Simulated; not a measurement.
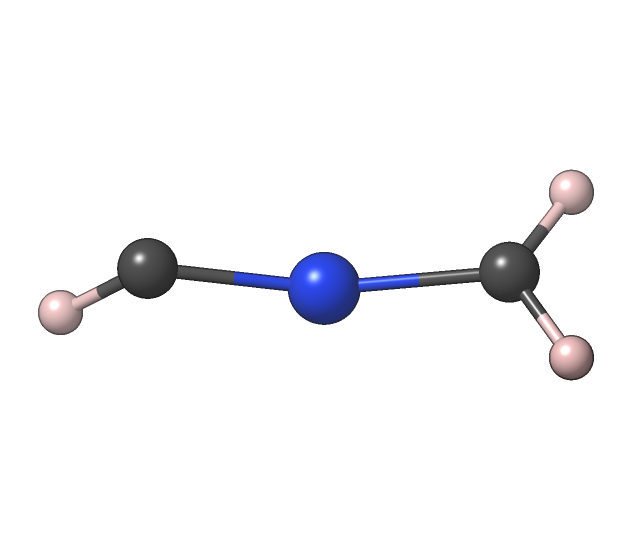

The picture comes from a calculation with the program.

Ball-and-stick drawing of a structure. Colours: carbon dark grey, silicon blue, hydrogen pink.

The species has charge −1 and is a spin singlet.

> Give the formula.

C₂H₃Si⁻, 6 atoms: 2 carbon, 3 hydrogen and 1 silicon.

> How many sets of symmetry-equivalent atoms are there?

5: 1 C, 1 Si, 1 C, 1 H, 2 H.

> How many bonds of each kind are drawn?

3 C–H, 2 C–Si. Sticks follow a distance rule.

Run time: the PBE0-D4/def2-TZVPD run behind this (6 atoms in its input) took 25 s on 2 threads of Arm Neoverse V1. The host was shared, and the program was a development build.
